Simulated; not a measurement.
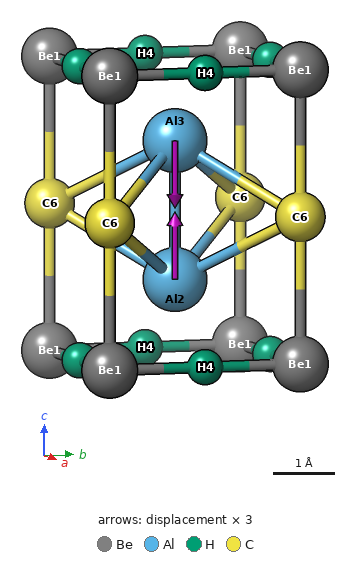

A relaxation of a crystal of BeAl2H2C (a generated structure, set up in P4/mmm). The starting structure is drawn; purple arrows show the displacements (the part carried along by the change of the cell is left out), 3 times their true length.

A ball-and-stick model of the cell of the calculation, seen slightly off an axis.

All numbers below come from an electronic-structure code, DFT PBE, scalar-relativistic, plane waves, PAW. Settings: plane-wave cutoff 420 eV; k-point mesh 12 × 12 × 8; occupations gaussian; smearing width 0.1 eV; no spin polarisation; cell and atoms relaxed; force threshold 0.01 eV/Å; at most 80 steps.

Q: Describe the change and its energy.

A: The energy falls by 1.037 eV per cell of the calculation in 16 accepted moves (20 points after the start). Largest force component: 0.08 eV/Å at the start, 0.00025 eV/Å at the end. Pressure: −0.31 GPa at the start and 0.00 GPa at the end. The line search rejected the trial step at point 14 of the run, counted from 0. The SCF was repeated 3 times at an unchanged geometry on a basis and grid sized afresh for the cell, which shifted the energy by 0.105 eV per cell of the calculation at most. The largest moves relative to the cell, 0.38 Å, are those of Al atoms. C and Be and H stay in place. Cell: a = b 3.277 → 2.849 Å (−13.1 %), c 4.851 → 6.738 Å (+38.9 %). Volume +5.0 %. Near-neighbour distances that change, for instance: Be–C 2.425 → 3.369 Å, Al–C 2.585 → 2.351 Å, Be–H 1.639 → 1.424 Å, Al–Al 2.291 → 2.426 Å. The space group stays P4/mmm (No. 123). The run took 2.2 min on 1 thread of Arm Neoverse V1 (shared host), peak memory 0.39 GiB.
